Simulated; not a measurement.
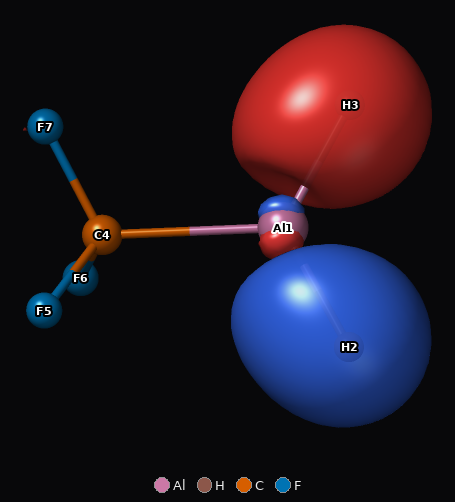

The picture shows: CH2AlF3. The HOMO−1 at ±0.15 Å⁻³ᐟ² (red and blue are the two phases), seen at a tilt.

Geometry: PBE-D4/def2-SVP.

The calculation used RKS PBE0-D4/def2-TZVP.

```xyz
7

Al    0.5846    1.0134    0.0147
H     2.1763    0.9380   -0.0051
H    -0.2614    2.3618   -0.0571
C    -0.4332   -0.7409    0.0410
F     0.1972   -1.7462    0.7121
F    -0.5713   -1.1678   -1.2611
F    -1.6922   -0.6583    0.5555
```

What is the character of this orbital?

Its weight (Hirshfeld) is mainly on Al1 (about 35 %), H2 (about 30 %) and H3 (about 30 %). Its energy is −9.21 eV.

Time and hardware: the PBE0-D4/def2-TZVP single point behind this (7 atoms in its input) took 2.4 s (wall time) on 4 threads of Intel Xeon Platinum 8259CL. The host was shared with other jobs. The program was a development build.
